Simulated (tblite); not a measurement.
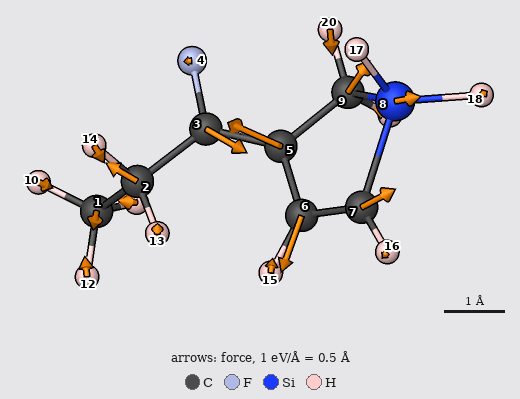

Starting geometry of C7H11FSi with the computed forces as orange arrows. A ball-and-stick model, seen at a tilt.

Theory: GFN2-xTB geometry optimisation, gas phase in tblite 0.8.0. 

Q: Is this structure relaxed? If not, where do the atoms go?

A: It isn't relaxed: the largest force vector, on a C atom, is 2.90 eV/Å. The final displacements have little in common with the starting forces (cosine between the two patterns 0.09). The energy falls by 15.3 kcal/mol in 160 geometry steps. The largest move after the best rigid fit is that of an H atom, 1.76 Å. By element the largest moves are H 1.76 Å, C 0.67 Å, Si 0.65 Å, F 0.30 Å. Near-neighbour distances that change, for instance: C–C 1.477 → 1.509 Å, C–C 1.420 → 1.448 Å, C–H 1.119 → 1.092 Å, C–C 1.316 → 1.340 Å. Bond angles that change, for instance: C–C–Si 94.8° → 105.9°, C–C–C 122.1° → 129.4°, H–C–H 112.4° → 105.9°. Among other motions, torsion angles change about C–C by about 45°, C–C by about 45°, C–Si by about 35°.

The GFN2-xTB geometry optimisation behind this (20 atoms in its input) took 2.4 s on one thread of Arm Neoverse N1, with a peak memory of 0.18 GiB. The host was shared with other jobs.
